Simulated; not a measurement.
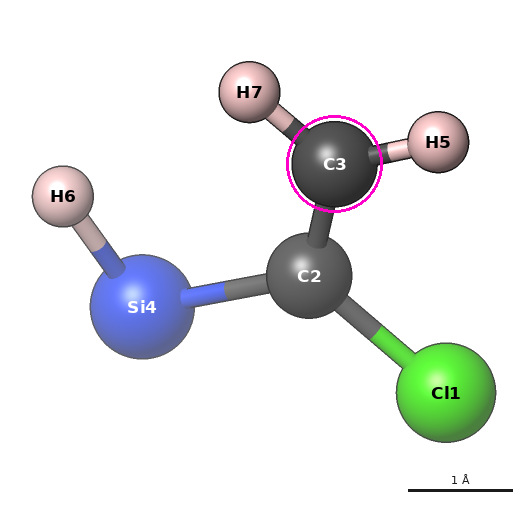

Orthographic view. Atoms fade into the background with distance from the viewer. The computed structure is the end point of a PBE-D4/def2-SVP optimisation. No frequency run is at hand to confirm it as a minimum.

Question: Which atoms are bonded to the circled atom?

Answer: The circled atom is C3; it is bonded to C2, H5, H7.

Question: What is the shortest path along bonds from the circled atom to H6?

Answer: C3–C2–Si4–H6, 3 bonds; through space the two are 2.81 Å apart.

Question: Which atom is farthest from the viewer?

Answer: Si4, 1.2 Å behind the mean position.

Cost: the run behind this (7 atoms in its input) took 27 s of wall time on 2 threads of Arm Neoverse N1. The host was shared with other jobs. The program was a development build.
